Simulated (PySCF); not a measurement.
# Frequency calculation, with input and output: HfFOH

HfFOH, computed with RKS-based PBE0, Hf def2-TZVP with ECP60, F def2-TZVP, O def2-TZVP, H def2-TZVP; non-relativistic Hamiltonian with a scalar-relativistic core potential; density fitting (PySCF 2.14.0).

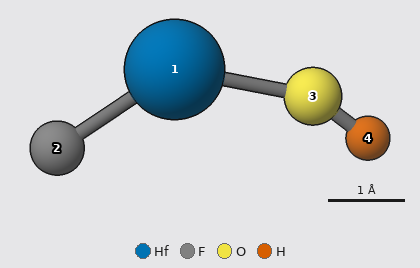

**Figure 1.** The input geometry (ball-and-stick view, seen at a tilt; atoms are numbered from 1 in the order of the input). Sticks mark near contacts. Bond lengths as drawn: F–Hf 1.89 Å, Hf–O 1.89 Å and H–O 0.95 Å.

## Input file
```python
from pyscf import gto, scf, dft
mol = gto.M(atom='''
Hf    -0.151776     0.000000    -0.009451
F      0.719545     0.000000     1.668123
O      0.500100     0.000000    -1.781718
H      1.198516     0.000000    -2.432258''',
    basis={'Hf': 'def2-TZVP', 'F': 'def2-TZVP', 'O': 'def2-TZVP', 'H': 'def2-TZVP'},
    ecp={'Hf': 'def2-TZVP'},
    charge=0, spin=0)
mf = dft.RKS(mol, xc='PBE0')
mf.grids.atom_grid = (75, 302)
aux = {'Hf': 'def2-universal-JKFIT', 'F': 'def2-universal-JKFIT', 'O': 'def2-universal-JKFIT', 'H': 'def2-universal-JKFIT'}
mf = mf.density_fit(auxbasis=aux)
mf.conv_tol = 1e-09
mf.diis_space = 10
mf.max_cycle = 60
mf.verbose = 4
mf.kernel()
```

The script is an equivalent of the set-up of the self-consistent field. The run itself was carried out by a driver, which started from the orbitals of the step before it where there was one and computed the further properties.

Run on 4 threads of Arm Neoverse V1, 24 GiB of memory available, shared host.

Run as:
```bash
OMP_NUM_THREADS=4 python axn.py task.json out
```

## What the program printed
```
init E= -223.653322413909
  HOMO = -0.193598887506226  LUMO = -0.0768557171350491  gap/eV = 3.17674
cycle= 1 E= -223.653322413897  delta_E= 1.18e-11  |g|= 1.07e-05  |ddm|= 7.98e-06
  HOMO = -0.193598363456232  LUMO = -0.0768549879560804  gap/eV = 3.17675
cycle= 2 E= -223.653322413848  delta_E= 4.83e-11  |g|= 2.02e-05  |ddm|= 1.51e-05
  HOMO = -0.193598749997633  LUMO = -0.0768555325684788  gap/eV = 3.17674
cycle= 3 E= -223.653322413915  delta_E= -6.63e-11  |g|= 3.29e-07  |ddm|= 1.01e-05
  HOMO = -0.193598707557292  LUMO = -0.0768554631400483  gap/eV = 3.17675
Extra cycle  E= -223.653322413914  delta_E= 1.08e-12  |g|= 4.62e-07  |ddm|= 7.79e-07
converged SCF energy = -223.653322413914
```

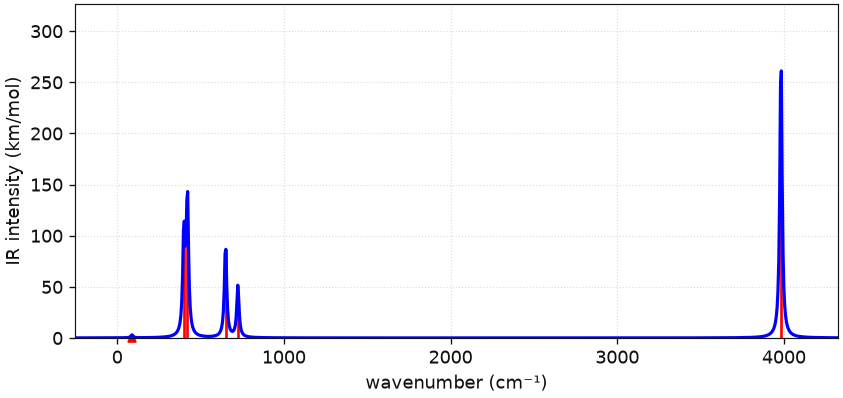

**Figure 2.** Harmonic infrared spectrum, unscaled: sticks (degenerate modes added up, dark ones marked on the axis) with a Lorentzian envelope of 16 cm⁻¹ full width, scaled to the tallest stick. 6 modes from 89 to 3982 cm⁻¹, none imaginary. The strongest line is at 3982 cm⁻¹ (261 km/mol). All modes, in cm⁻¹ (km/mol): 89 (2.7), 400 (94), 421 (129), 650 (86), 724 (47), 3982 (261).

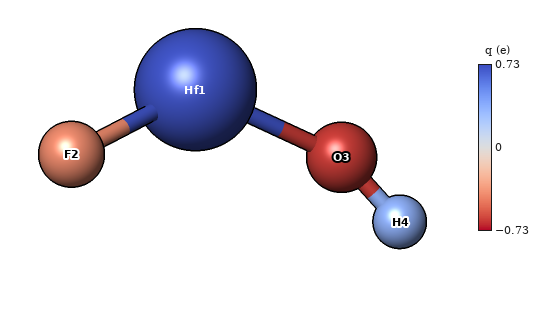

**Figure 3.** Mulliken charges, as the colour of each atom (ball-and-stick view, seen at a tilt; atoms are numbered from 1 in the order of the input). By element: Hf +0.70, F −0.41, O −0.63 and H +0.34 e.

## Key numbers

```json
{"quantity": "outcome", "value": "converged"}
{"quantity": "total energy", "value": "−223.653322 hartree"}
{"quantity": "HOMO", "value": "−5.27 eV"}
{"quantity": "LUMO", "value": "−2.09 eV"}
{"quantity": "zero-point energy", "value": "0.014276 hartree"}
{"quantity": "dipole moment", "value": "2.07 D"}
{"quantity": "wavenumbers, lowest and highest", "value": "89 and 3982 cm⁻¹"}
{"quantity": "wall time", "value": "50 s (CPU time 2.7 min)"}
{"quantity": "peak memory", "value": "1.2 GiB"}
```
